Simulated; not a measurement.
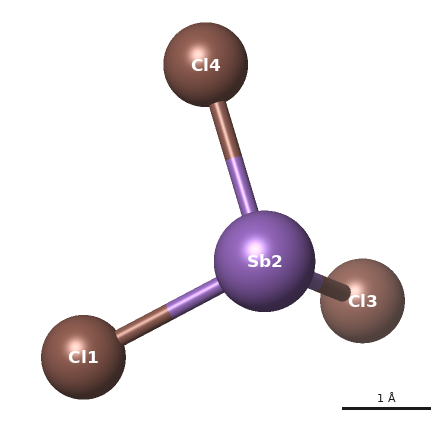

The atoms are numbered. Computed geometry: PBE-D4/def2-SVP optimisation. No frequency run is at hand to confirm it as a minimum.

Give these bond angles: Cl1–Sb2–Cl3.

| angle | degrees |
| --- | --- |
| Cl1–Sb2–Cl3 | 98.9 |

Cost: the run behind this (4 atoms in its input) took 1.8 s (wall time) on 4 threads (processor not recorded). The program was a development build.
